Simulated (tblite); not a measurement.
# Geometry relaxation, with input and output: C2HClN2S

- system: C2HClN2S, SMILES Clc1csnn1
- method: GFN2-xTB geometry optimisation, gas phase (tblite 0.8.0)

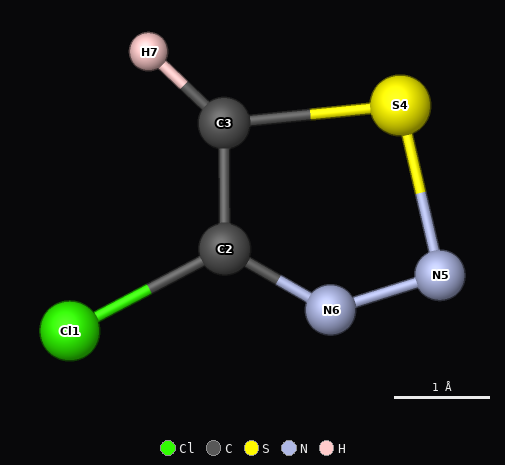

*The input geometry (ball-and-stick view, seen on its broad side; atoms are numbered from 1 in the order of the input).*

### The input
```
{"job": {"xc": "GFN2-xTB", "basis": "xTB", "kind": "relax"}, "charge": 0, "multiplicity": 1}
Cl     2.212000    -0.912200    -0.425200
C      0.466500    -0.364600    -0.151000
C      0.244500     0.936800     0.036600
S     -1.601900     0.782700     0.268900
N     -1.688600    -1.050500     0.225400
N     -0.504600    -1.197200    -0.019800
H      0.885400     1.824500    -0.043200
```

The first line tells a small driver script what to run in tblite; the rest is the geometry in Å.

Run on 1 CPU thread, shared host.

Launch command:
```bash
OMP_NUM_THREADS=1 python <driver script> task.json out
```

### What the program printed
```
step      E/eV     max force
  0    -498.74128    6.378
  1    -499.79482    4.099
  2    -500.35935    1.963
  3    -500.48569    1.401
  4    -500.55934    0.775
  5    -500.57246    0.321
  6    -500.58162    0.265
  7    -500.58670    0.282
  8    -500.59020    0.156
  9    -500.59117    0.089
 10    -500.59170    0.080
 11    -500.59208    0.080
 12    -500.59236    0.059
 13    -500.59255    0.048
 14    -500.59273    0.051
 15    -500.59287    0.042
 16    -500.59295    0.022
 17    -500.59298    0.012
 18    -500.59298    0.005
 19    -500.59298    0.003
```

### Trajectory as extended XYZ (Å, eV, eV/Å), 12 frames, from step=0 to step=19
```
7
Properties=species:S:1:pos:R:3:forces:R:3 step=0 energy=-498.74128
Cl    2.2120   -0.9122   -0.4252   -1.8290   0.1700   0.1990
C     0.4665   -0.3646   -0.1510    3.6300  -0.5480  -0.2890
C     0.2445    0.9368    0.0366   -3.3590   0.6560   0.1190
S    -1.6019    0.7827    0.2689   -0.5830   1.9320   0.6100
N    -1.6886   -1.0505    0.2254    2.0950   4.7850  -0.4210
N    -0.5046   -1.1972   -0.0198    0.9830  -6.2890  -0.4070
H     0.8854    1.8245   -0.0432   -0.9370  -0.7060   0.1890
7
Properties=species:S:1:pos:R:3:forces:R:3 step=1 energy=-499.79482
Cl    2.1859   -0.9098   -0.4223   -1.2480   0.1840   0.1300
C     0.5184   -0.3724   -0.1552    0.3700  -0.6520   0.2830
C     0.1965    0.9462    0.0383   -2.0840  -1.1010  -0.1690
S    -1.6102    0.8103    0.2777    0.5670   0.4580   0.2600
N    -1.6586   -0.9822    0.2194    2.2800   3.3710  -0.4920
N    -0.4906   -1.2870   -0.0256    1.2260  -1.5450  -0.2020
H     0.8721    1.8144   -0.0405   -1.1110  -0.7160   0.1910
7
Properties=species:S:1:pos:R:3:forces:R:3 step=3 energy=-500.48569
Cl    2.1372   -0.9022   -0.4177    0.1220   0.0370  -0.0500
C     0.5403   -0.4043   -0.1443   -0.4970  -0.1140   0.2330
C     0.1200    0.9143    0.0297    0.4080  -0.6520  -0.2550
S    -1.5853    0.8291    0.2892    0.7310  -0.2190  -0.0170
N    -1.5662   -0.8428    0.1982   -0.1470   0.2780  -0.0820
N    -0.4451   -1.3477   -0.0324    0.4410   1.3290   0.0400
H     0.8124    1.7731   -0.0310   -1.0580  -0.6600   0.1310
7
Properties=species:S:1:pos:R:3:forces:R:3 step=5 energy=-500.57246
Cl    2.1371   -0.9001   -0.4194    0.2240  -0.0370  -0.0550
C     0.5408   -0.4108   -0.1368    0.3030  -0.1050  -0.0070
C     0.1233    0.8913    0.0200    0.0630  -0.1140  -0.0360
S    -1.5571    0.8289    0.2908    0.0740   0.2550   0.0340
N    -1.5610   -0.8178    0.1922   -0.2970  -0.0340   0.0050
N    -0.4352   -1.3184   -0.0303   -0.0840  -0.0990   0.0160
H     0.7654    1.7464   -0.0248   -0.2830   0.1340   0.0420
7
Properties=species:S:1:pos:R:3:forces:R:3 step=6 energy=-500.58162
Cl    2.1436   -0.9008   -0.4211    0.2220  -0.0670  -0.0510
C     0.5502   -0.4135   -0.1362   -0.1050  -0.2220   0.0290
C     0.1257    0.8851    0.0179    0.0710  -0.0540  -0.0080
S    -1.5511    0.8354    0.2917   -0.0400   0.1380   0.0250
N    -1.5676   -0.8180    0.1914    0.0120   0.0880  -0.0180
N    -0.4398   -1.3161   -0.0290    0.0040  -0.0900  -0.0030
H     0.7524    1.7476   -0.0230   -0.1650   0.2060   0.0270
7
Properties=species:S:1:pos:R:3:forces:R:3 step=8 energy=-500.59020
Cl    2.1596   -0.9049   -0.4253   -0.0060  -0.0510  -0.0040
C     0.5560   -0.4263   -0.1341   -0.1350  -0.0780   0.0040
C     0.1309    0.8748    0.0152    0.0650   0.0360   0.0320
S    -1.5443    0.8474    0.2935    0.0020  -0.0780  -0.0270
N    -1.5708   -0.8111    0.1891    0.0670   0.0770   0.0070
N    -0.4463   -1.3183   -0.0273    0.0400  -0.0320  -0.0140
H     0.7283    1.7580   -0.0195   -0.0320   0.1270   0.0010
7
Properties=species:S:1:pos:R:3:forces:R:3 step=10 energy=-500.59170
Cl    2.1613   -0.9080   -0.4261   -0.0690  -0.0400   0.0070
C     0.5539   -0.4304   -0.1339    0.0390   0.0420  -0.0110
C     0.1344    0.8744    0.0164    0.0210   0.0090   0.0220
S    -1.5425    0.8463    0.2925    0.0380  -0.0400  -0.0220
N    -1.5696   -0.8074    0.1892   -0.0060  -0.0220   0.0070
N    -0.4467   -1.3209   -0.0276    0.0010   0.0090  -0.0020
H     0.7225    1.7656   -0.0188   -0.0230   0.0410  -0.0010
7
Properties=species:S:1:pos:R:3:forces:R:3 step=12 energy=-500.59236
Cl    2.1580   -0.9124   -0.4261   -0.0180  -0.0460  -0.0030
C     0.5540   -0.4301   -0.1345    0.0450   0.0380   0.0010
C     0.1376    0.8755    0.0184   -0.0170   0.0030   0.0000
S    -1.5401    0.8434    0.2908   -0.0060   0.0300   0.0060
N    -1.5691   -0.8075    0.1897    0.0020  -0.0370  -0.0080
N    -0.4460   -1.3213   -0.0279    0.0140   0.0180   0.0010
H     0.7191    1.7720   -0.0186   -0.0210  -0.0060   0.0020
7
Properties=species:S:1:pos:R:3:forces:R:3 step=13 energy=-500.59255
Cl    2.1564   -0.9150   -0.4262    0.0120  -0.0460  -0.0070
C     0.5549   -0.4292   -0.1346    0.0140   0.0170   0.0080
C     0.1384    0.8759    0.0191   -0.0240   0.0080  -0.0060
S    -1.5394    0.8430    0.2903   -0.0260   0.0320   0.0130
N    -1.5688   -0.8083    0.1896    0.0140  -0.0170  -0.0110
N    -0.4454   -1.3208   -0.0280    0.0220   0.0150   0.0000
H     0.7172    1.7740   -0.0185   -0.0130  -0.0090   0.0030
7
Properties=species:S:1:pos:R:3:forces:R:3 step=15 energy=-500.59287
Cl    2.1548   -0.9219   -0.4267    0.0330  -0.0240  -0.0080
C     0.5571   -0.4270   -0.1342   -0.0210  -0.0100   0.0100
C     0.1382    0.8770    0.0198   -0.0150   0.0120  -0.0100
S    -1.5395    0.8437    0.2902   -0.0290  -0.0070   0.0110
N    -1.5673   -0.8098    0.1889    0.0130   0.0210  -0.0070
N    -0.4431   -1.3193   -0.0282    0.0140   0.0060   0.0010
H     0.7133    1.7769   -0.0180    0.0050   0.0020   0.0030
7
Properties=species:S:1:pos:R:3:forces:R:3 step=17 energy=-500.59298
Cl    2.1554   -0.9253   -0.4272    0.0040  -0.0010  -0.0010
C     0.5576   -0.4263   -0.1338    0.0000   0.0000   0.0010
C     0.1373    0.8778    0.0195    0.0000   0.0020  -0.0060
S    -1.5408    0.8437    0.2907   -0.0020  -0.0120   0.0020
N    -1.5665   -0.8096    0.1884   -0.0030   0.0070   0.0000
N    -0.4420   -1.3186   -0.0281   -0.0020   0.0010   0.0010
H     0.7123    1.7779   -0.0178    0.0030   0.0030   0.0020
7
Properties=species:S:1:pos:R:3:forces:R:3 step=19 energy=-500.59298
Cl    2.1556   -0.9253   -0.4272   -0.0020   0.0000   0.0010
C     0.5575   -0.4263   -0.1337    0.0010   0.0010   0.0000
C     0.1372    0.8779    0.0192    0.0000   0.0000  -0.0030
S    -1.5409    0.8433    0.2908    0.0010   0.0000   0.0000
N    -1.5666   -0.8093    0.1884   -0.0010  -0.0010   0.0000
N    -0.4421   -1.3186   -0.0281   -0.0010   0.0000   0.0010
H     0.7125    1.7779   -0.0177    0.0000   0.0000   0.0020
```

### Key numbers

- outcome: converged
- total energy: −500.5930 eV
- peak memory: 0.18 GiB

Timing: the GFN2-xTB geometry optimisation behind this (7 atoms in its input) took 0.21 s on one thread of Arm Neoverse N1. The machine was shared, so the time is rough.
